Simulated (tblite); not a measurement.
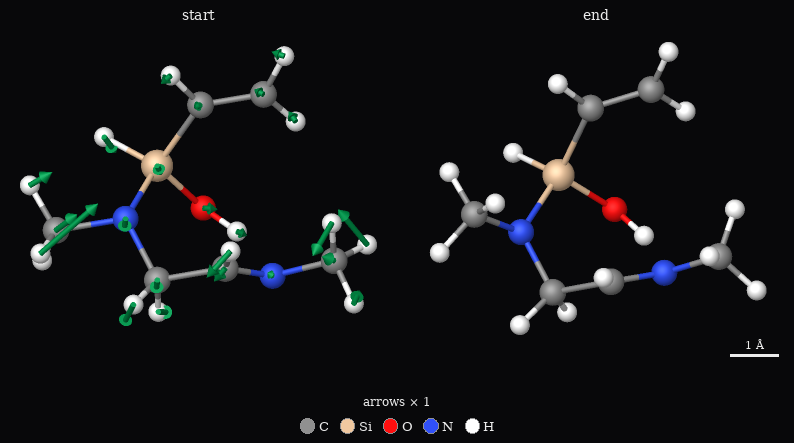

The structure of C$_{6}$H$_{14}$N$_{2}$OSi before (left) and after (right) a relaxation, at one scale. The green arrows give the displacements, at their true length.

Style: ball-and-stick. Shown at a tilt.

Level of theory: GFN2-xTB geometry optimisation, gas phase in tblite. 

**What changed between the two?**

Over 179 geometry steps the energy falls by 51.1 kJ/mol. An H atom moves most after the best rigid fit: 1.72 Å. Largest moves by element: H 1.72 Å, C 0.79 Å, N 0.52 Å, Si 0.36 Å, O 0.32 Å. Among the contacts that change: C–Si 1.821 → 1.894 Å, O–Si 1.660 → 1.619 Å, C–N 1.478 → 1.439 Å, C–N 1.465 → 1.429 Å. Among the angles between lasting bonds that change: C–N–C 113.4° → 120.9°, C–N–C 107.8° → 115.2°, C–C–H 104.9° → 110.7°. Among other motions, groups turn about C–N by about 35°. The run took 3.2 s on 1 thread of Arm Neoverse N1 (shared host).
